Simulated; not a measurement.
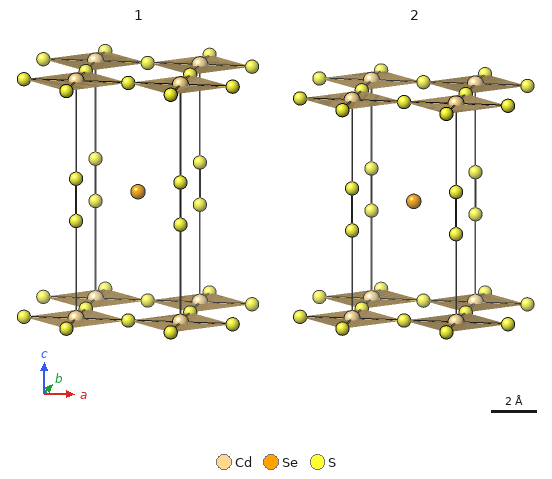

Two geometries of a crystal of CdSeS₄ (a generated structure, set up in P4/mmm), drawn at one scale. One is the start of a relaxation, the other its converged end. Style: polyhedral. Shown: the cell of the calculation, slightly off an axis.

Level of theory: DFT PBE, scalar-relativistic, plane waves, PAW. Settings: plane-wave cutoff 420 eV; k-point mesh 8 × 8 × 4; occupations gaussian; smearing width 0.1 eV; no spin polarisation; cell and atoms relaxed; force threshold 0.01 eV/Å; at most 80 steps.

> Which one is relaxed?

Structure 1 is the relaxed one. The largest moves relative to the cell, 0.081 Å, are those of S atoms. Se and Cd stay in place. Cell: a = b 4.724 → 4.742 Å (+0.4 %), c 9.941 → 10.814 Å (+8.8 %). Volume +9.6 %. Near-neighbour distances that change, for instance: Cd–S 2.362 → 2.371 Å, S–S 1.916 → 1.921 Å. The space group stays P4/mmm (No. 123). The energy falls by 1.7 meV per atom in 8 accepted moves (9 points after the start). The largest force component goes from 0.16 to 0.00046 eV/Å. Pressure: 0.35 GPa at the start and 0.01 GPa at the end. The SCF was repeated once at an unchanged geometry on a basis and grid sized afresh for the cell, which shifted the energy by 0.3 meV per atom at most.

Limits of the set-up: without a dispersion correction the spacing of layers or molecules that only dispersion holds together is unreliable.

Run time: the PBE cell relaxation behind this (6 atoms in its input) took 2.8 min (wall time) on one thread of Arm Neoverse V2, with a peak memory of 0.62 GiB. Launch command: `dft run input.yaml --threads 1 --pin off --max-ram 2560MiB --backend cpu --events-out ev --progress --plain --runs-dir out`. The host was shared, and the program was a development build.
